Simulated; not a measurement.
**B3LYP/6-31G(d) (spherical functions) run of C2H2BF (SMILES C#CBF)**

What is the vertical electron affinity of C2H2BF at B3LYP/6-31G* (spherical functions)? 

The calculation is run with an electronic-structure code.

68 further runs of the same task are left out: 68 set aside as unsound or not needed. Runs told in other sessions of the task aren't counted.

### Step 1. The system as given

The species is C2H2BF (6 atoms), meant as a singlet with charge 0. As SMILES, `C#CBF`. The shape is that of a PBE0-D4/def2-TZVP optimisation.

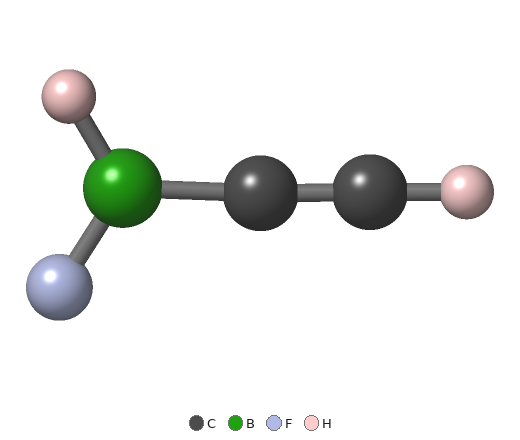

The structure, seen from a chosen angle (carbon dark grey, boron green, fluorine light blue, hydrogen pink).

### Step 2. A single-point energy at B3LYP/6-31G(d) (spherical functions)

File run.yaml:

```yaml
crystal:
  periodic: [false, false, false]
  atoms:
    - {symbol: C, position_ang: [-0.021100, 0.988400, -1.258500]}
    - {symbol: C, position_ang: [0.000900, 0.222400, -0.327200]}
    - {symbol: B, position_ang: [0.026000, -0.684600, 0.891800]}
    - {symbol: F, position_ang: [0.064900, -1.994400, 0.729000]}
    - {symbol: H, position_ang: [-0.040400, 1.658500, -2.087600]}
    - {symbol: H, position_ang: [0.011700, -0.254300, 2.006400]}
basis:
  gaussian:
    orbitals: 6-31G_st_-spherical.json
hamiltonian:
  xc: {name: B3LYP}
accuracy: high
output: {orbitals: {seedname: orbitals}}
```

The basis set 6-31G* is read from a file made from the Basis Set Exchange's data (not shown).

Started as:

```
$ dft run run.yaml --threads 1 --pin off --max-ram 2610MiB --events-out events.jsonl --progress --plain --runs-dir runs
```

Output:

```text
Warning: RAYON_NUM_THREADS=1 ignored (pool sized by the plan → 1); use --threads N
Functional definition: B3LYP
  name "B3LYP"
  parameter a0 = 0.2
  parameter ax = 0.72
  parameter ac = 0.81
  exchange = (1 - a0 - ax)*slater_x + ax*b88_x + a0*exact_x
  correlation = (1 - ac)*vwn_rpa_c + ac*lyp_c
1301 factors; integrals over basis functions are off by at most 3.1e-9 eV
mean field evaluation 1: about -5495.7165 eV, gradient 3.8e1 eV
mean field evaluation 2: about -5495.2401 eV, gradient 4.3e1 eV
mean field evaluation 4: about -5499.1280 eV, gradient 2.2e0 eV
mean field evaluation 8: about -5499.1327 eV, gradient 3.0e-2 eV
mean field evaluation 16: about -5499.1327 eV, gradient 4.3e-7 eV
mean field -5499.13270235 eV, -202.0893993654 hartree, gradient 3.7e-9 eV, S^2 0.000000; 0 other end points of the search recorded, 0 dependent functions left out
reference -5499.13273286 eV, -202.0894004866 hartree; 14, 14 occupied and 46, 46 virtual orbitals, 1301 factors
Total energy: -5499.13273286 eV, -202.0894004866 hartree
```

It took 3.6 s on 1 thread of Arm Neoverse V1, shared host; peak memory 0.15 GiB.

### Step 3. The doublet anion

File in.yaml:

```yaml
crystal:
  periodic: [false, false, false]
  atoms:
    - symbol: C
      position_ang: [-0.021100, 0.988400, -1.258500]
    - symbol: C
      position_ang: [0.000900, 0.222400, -0.327200]
    - symbol: B
      position_ang: [0.026000, -0.684600, 0.891800]
    - symbol: F
      position_ang: [0.064900, -1.994400, 0.729000]
    - symbol: H
      position_ang: [-0.040400, 1.658500, -2.087600]
    - symbol: H
      position_ang: [0.011700, -0.254300, 2.006400]
basis:
  gaussian: {orbitals: 6-31G_st_-spherical.json}
hamiltonian: {xc: {name: B3LYP}}
magnetization: {spin_polarized: true, initial_magnetization: 1}
output: {orbitals: {seedname: orbitals}}
total_charge: -1
accuracy: high
```

The basis set 6-31G* is read from a file made from the Basis Set Exchange's data (not shown).

Started as:

```
$ dft run in.yaml --threads 1 --pin off --max-ram 2610MiB --events-out events.jsonl --progress --plain --runs-dir runs
```

Output (excerpt; [...] marks lines left out):

```text
Warning: RAYON_NUM_THREADS=1 ignored (pool sized by the plan → 1); use --threads N
[... 7 set-up lines as earlier in the session ...]
1302 factors; integrals over basis functions are off by at most 3.0e-9 eV
mean field evaluation 1: about -5494.0229 eV, gradient 2.8e1 eV
mean field evaluation 2: about -5488.7621 eV, gradient 4.4e1 eV
mean field evaluation 4: about -5497.9490 eV, gradient 5.7e0 eV
mean field evaluation 8: about -5498.2425 eV, gradient 2.2e-1 eV
mean field evaluation 16: about -5498.2432 eV, gradient 1.4e-3 eV
mean field -5498.24317954 eV, -202.0567100049 hartree, gradient 5.4e-8 eV, S^2 0.757500; 0 other end points of the search recorded, 0 dependent functions left out
reference -5498.24321138 eV, -202.0567111751 hartree; 15, 14 occupied and 45, 46 virtual orbitals, 1302 factors
Total energy: -5498.24321138 eV, -202.0567111751 hartree
```

Run time: 6.6 s. Hardware: 1 thread of Arm Neoverse V1, shared host; peak memory 0.21 GiB.

### Step 4. Summary of results

Level: B3LYP/6-31G* (spherical functions).

| quantity | value |
| --- | --- |
| singlet C2H2BF: total energy | -202.08940 Eh |
| singlet C2H2BF: HOMO energy | -7.97 eV |
| singlet C2H2BF: LUMO energy | -1.62 eV |
| singlet C2H2BF: HOMO–LUMO gap | 6.34 eV |
| doublet anion: total energy | -202.05671 Eh |
| doublet anion: HOMO energy (highest over α and β) | 3.45 eV |
| doublet anion: LUMO energy (lowest over α and β) | 6.11 eV |
| doublet anion: ⟨S²⟩ | 0.757 |
| vertical electron affinity (to the doublet anion) | -0.890 eV |

In words: The anion lies 0.89 eV (85.8 kJ/mol) above the neutral: the electron isn't bound at this level, and such a value depends on the basis. Without diffuse functions anions come out too high. The HOMO (doublet anion) lies at positive energy, 3.45 eV, from the functional's self-interaction, a short basis or an electron that isn't bound; only total energies against the neutral tell.
